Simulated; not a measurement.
Cl₂GaH···H₂O₂

Input

```
crystal:
  periodic: [false, false, false]
  atoms:
    - { symbol: Ga, position_ang: [-0.1825, -1.2909, -0.0952] }
    - { symbol: H, position_ang: [-1.7135, 0.0227, -0.0172] }
    - { symbol: Cl, position_ang: [-0.0559, -2.191, -1.96] }
    - { symbol: Cl, position_ang: [0.2228, -2.1021, 1.7777] }
    - { symbol: H, position_ang: [-1.0935, 0.7805, -0.0841] }
    - { symbol: O, position_ang: [0.1854, 0.8728, -0.1033] }
    - { symbol: O, position_ang: [1.1764, 1.8706, -0.2146] }
    - { symbol: H, position_ang: [1.4609, 2.0373, 0.6967] }
basis:
  gaussian: { orbitals: def2-SVP }
hamiltonian:
  xc: cam_b3lyp
relax:
  f_tol: 0.15
  max_steps: 25
  restrain:
    - { distance: [0, 5], at: 3.18, k: 30.0 }
    - { distance: [4, 1], at: 1.92, k: 30.0 }
    - { distance: [0, 1], at: 1.53, k: 30.0 }
    - { distance: [4, 5], at: 0.97, k: 30.0 }
output:
  orbitals: {}
```

Command:

```sh
dft run input.yaml --threads 4 --pin off --max-ram 5120MiB --backend cpu --events-out ev --progress --plain --runs-dir out
```

The fields are those of the relaxed geometry.

All numbers below come from an electronic-structure code, RKS CAM-B3LYP/def2-SVP.

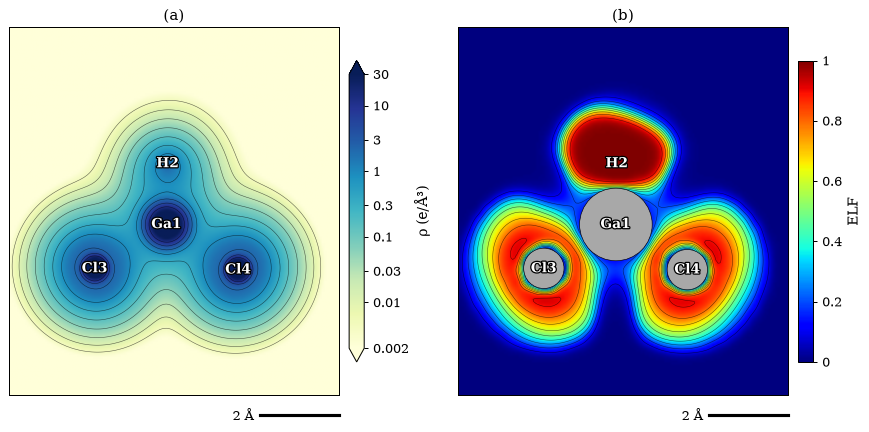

Figure 1. (a) electron density; (b) electron localisation function on the plane of atoms H2, Ga1 and Cl3. Grey discs cover the atomic cores in the ELF map.

Question: Describe what can be read from this map.

Answer:
- The plane passes through Ga, H and Cl nuclei.
- Ga–Cl (2.13 Å): ρ at the midpoint is about 0.71 e/Å³; the ELF peaks at about 0.85 in the valence shell of Cl, 0.8 Å from its nucleus, and is about 0.55 at the midpoint.
- Ga–H (1.54 Å): the density is about 1.1 e/Å³ at the midpoint; the ELF climbs to about 1 towards the hydrogen.
- The ELF also peaks beside Cl4 and Cl3, away from the bonds: lone-pair regions.

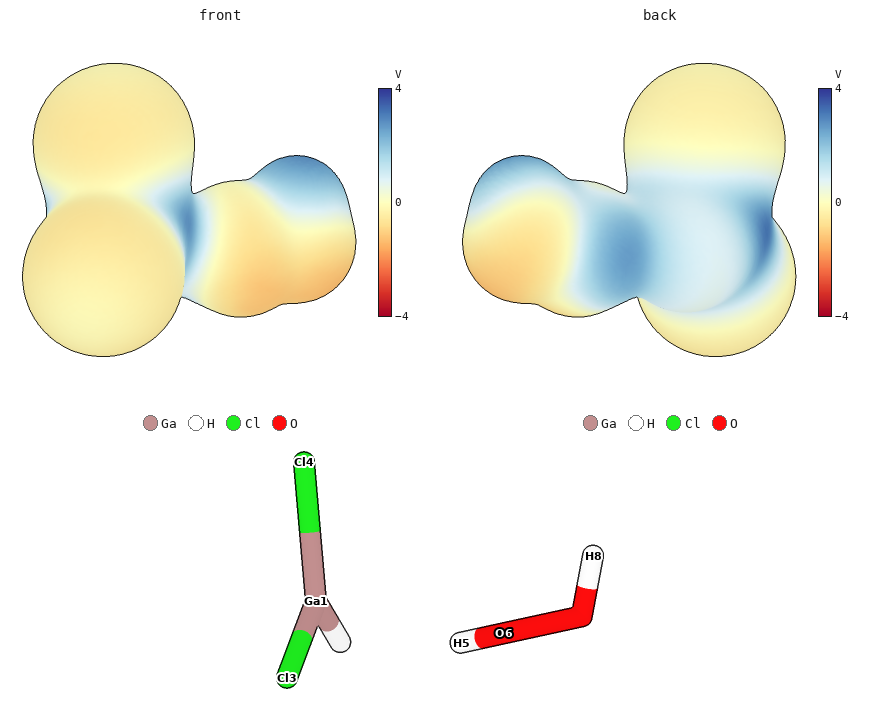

Figure 2. The electrostatic potential painted on the density surface at 0.002 e/bohr³, seen from the front and from behind; the colour scale runs from red (negative) to blue (positive). The bare structure is drawn below in the same view.

Question: Which sites attract a positive test charge, and which a negative one?

Answer: A positive charge is drawn to the negative regions and a negative charge to the positive ones. The most negative region (about −1.3 V) lies over O7, the most positive (about +3.0 V) over Ga1. O7 is a likely acceptor of a hydrogen bond.

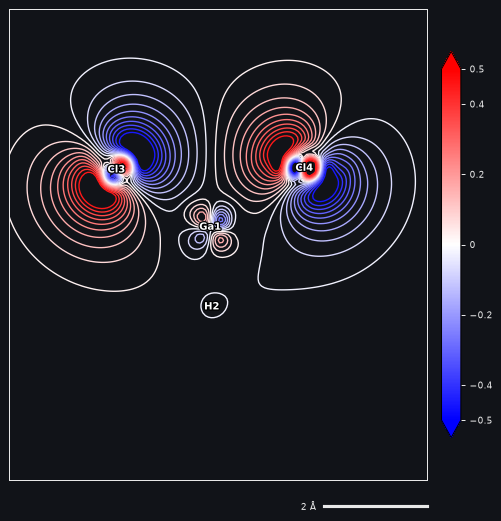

Figure 3. The HOMO−1 on the plane of atoms H2, Ga1 and Cl4 (values in Å⁻³ᐟ²; the overall sign is arbitrary).

Question: Where does this orbital lie, and at what energy?

Answer: Its weight (Hirshfeld) is mainly on Cl3 (about 50 %) and Cl4 (about 40 %); largely a combination of lone pairs on Cl3 and Cl4. Its energy is −10.31 eV.

Time and hardware: the CAM-B3LYP/def2-SVP relaxation behind this (8 atoms in its input) needed 39 s of wall time on 4 threads of Arm Neoverse N1, with a peak memory of 0.34 GiB. The host was shared, and the program was a development build.
